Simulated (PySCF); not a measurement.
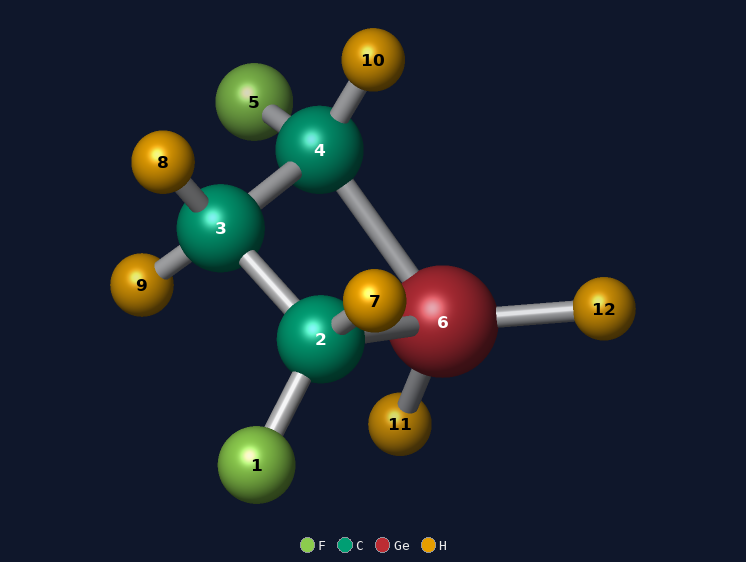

Atoms carry their numbers in the input. The computed structure is the end point of a PBE0-D3(BJ)/def2-SVP optimisation. No frequency run is at hand to confirm it as a minimum.

> Describe the coordination of atom 3.

C3 has 4 neighbours (C2 at 1.53, C4 at 1.53, H8 at 1.10, H9 at 1.10 Å); the arrangement is tetrahedral.

> What is the dihedral angle F1–C2–C3–C4?

146° in size, that is anticlinal.

The PBE0-D3(BJ)/def2-SVP geometry optimisation behind this (12 atoms in its input) took 98 s (wall time) on one thread of Arm Neoverse V1, with a peak memory of 0.51 GiB. The host was shared, so the time is rough.
